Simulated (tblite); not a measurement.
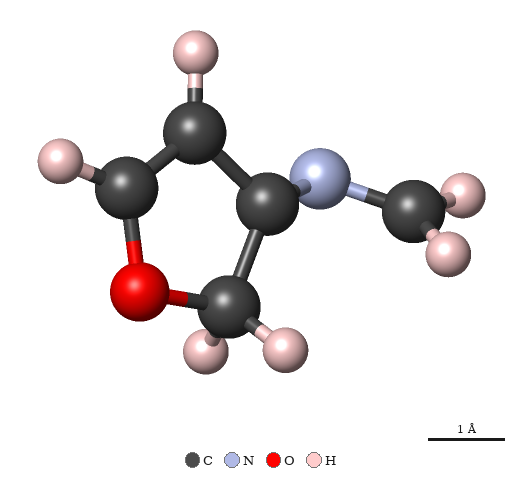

Starting structure of C5H6NO (multiplicity 2). Style: ball-and-stick. Shown at a tilt.

Computed with GFN2-xTB geometry optimisation, gas phase in tblite 0.8.0.

```xyz
13

C     2.3943    0.0755   -0.0547
N     1.3495   -0.1297   -0.8084
C     0.1715    0.1251   -0.1934
C    -0.9068    0.6998   -0.9585
C    -2.0378    0.3320   -0.3453
O    -1.9187   -0.4668    0.7678
C    -0.4827   -0.6894    0.8759
H     3.3995   -0.1054   -0.4537
H     2.3385    0.4472    0.9863
H    -0.8022    1.2818   -1.8393
H    -3.0524    0.5702   -0.6326
H    -0.2940   -1.7658    0.7527
H    -0.1631   -0.3742    1.8853
```

What does the optimiser find from here?

Answer. The energy falls by 0.626 eV in 60 geometry steps. H9 moves most after the best rigid fit: 0.70 Å. Largest moves by element: H 0.70 Å, N 0.41 Å, C 0.16 Å, O 0.09 Å. Near-neighbour distances that change, for instance: O6–C7 1.457 → 1.419 Å, N2–C3 1.353 → 1.320 Å, C3–C4 1.442 → 1.411 Å, C5–O6 1.375 → 1.351 Å. Among the angles between lasting bonds that change: C1–N2–C3 113.9° → 125.1°, N2–C3–C4 119.0° → 126.2°, C5–O6–C7 103.5° → 107.7°.

The structure at the end:

```xyz
13

C     2.4133   -0.0193    0.0284
N     1.4000    0.2639   -0.7118
C     0.1370    0.1561   -0.3424
C    -0.9801    0.6641   -1.0385
C    -2.0971    0.2838   -0.3653
O    -1.8404   -0.4565    0.7358
C    -0.4317   -0.5853    0.8512
H     3.3866    0.0083   -0.4306
H     2.3580   -0.2431    1.0931
H    -0.9399    1.2487   -1.9340
H    -3.1334    0.4741   -0.5705
H    -0.1664   -1.6499    0.8622
H    -0.1101   -0.1444    1.8046
```

The end point in the same view:

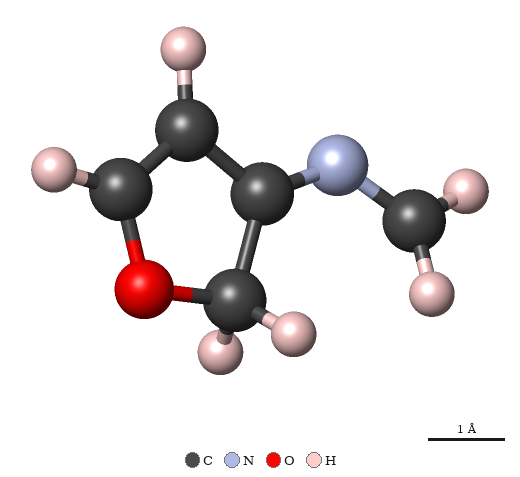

Time and hardware: the GFN2-xTB geometry optimisation behind this (13 atoms in its input) took 0.27 s (wall time) on one thread of Arm Neoverse V1, with a peak memory of 0.23 GiB. The host was shared with other jobs.
